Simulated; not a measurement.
The calculation's input:

```
crystal:
  periodic: [false, false, false]
  atoms:
    - {symbol: C, position_ang: [-0.870553, 1.422168, -2.850929]}
    - {symbol: C, position_ang: [-0.965175, 2.678181, -1.967924]}
    - {symbol: C, position_ang: [-0.140583, 2.515469, -0.679625]}
    - {symbol: Ca, position_ang: [-3.012961, 2.078469, -0.979109]}
    - {symbol: H, position_ang: [-1.396477, 0.533566, -2.400581]}
    - {symbol: H, position_ang: [-1.314529, 1.580679, -3.857588]}
    - {symbol: H, position_ang: [0.173943, 1.049269, -3.009751]}
    - {symbol: H, position_ang: [-0.656833, 3.583086, -2.527304]}
    - {symbol: H, position_ang: [-0.580950, 1.755015, 0.025143]}
    - {symbol: H, position_ang: [0.901720, 2.139392, -0.845234]}
    - {symbol: H, position_ang: [-0.055229, 3.466980, -0.111364]}
    - {symbol: H, position_ang: [-3.116803, 0.289892, -0.039679]}
basis:
  gaussian:
    orbitals: def2-TZVPD
hamiltonian:
  xc: {name: PBE0}
output: {forces: true, orbitals: {seedname: orbitals}}
```

Run with:

```sh
dft run input.yaml --threads 2 --pin off --max-ram 4350MiB --events-out events.jsonl --progress --plain --runs-dir runs
```

Geometry: BLYP-D3(BJ)/def2-SVP.

Level of theory: isolated molecule in a Gaussian basis; Kohn-Sham density functional theory, functional PBE0.

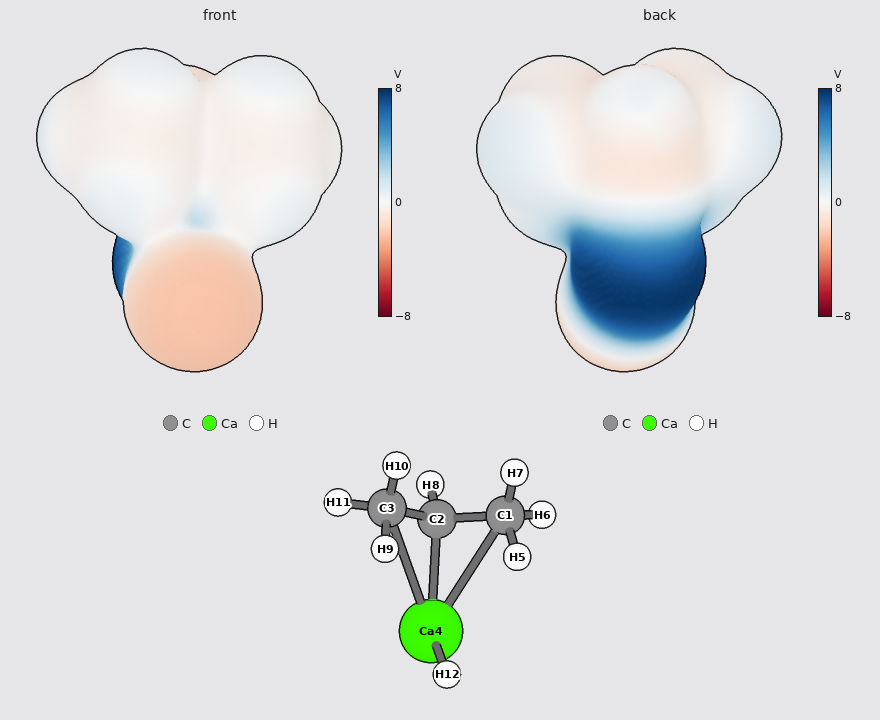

C$_{3}$H$_{8}$Ca. The electrostatic potential painted on the density surface at 0.004 e/bohr³, seen from the front and from behind; the colour scale runs from red (negative) to blue (positive). The bare structure is drawn below in the same view.

**Describe the electrostatic potential map.**

The most negative region (about −2.3 V) lies over H12, the most positive (about +7.7 V) over Ca4.

**How polar is the molecule by this calculation?**

Its dipole moment is 5.42 D.

The run behind this (12 atoms in its input) needed 9 s of wall time on 2 threads of Arm Neoverse V1. The host was shared with other jobs. The program was a development build.
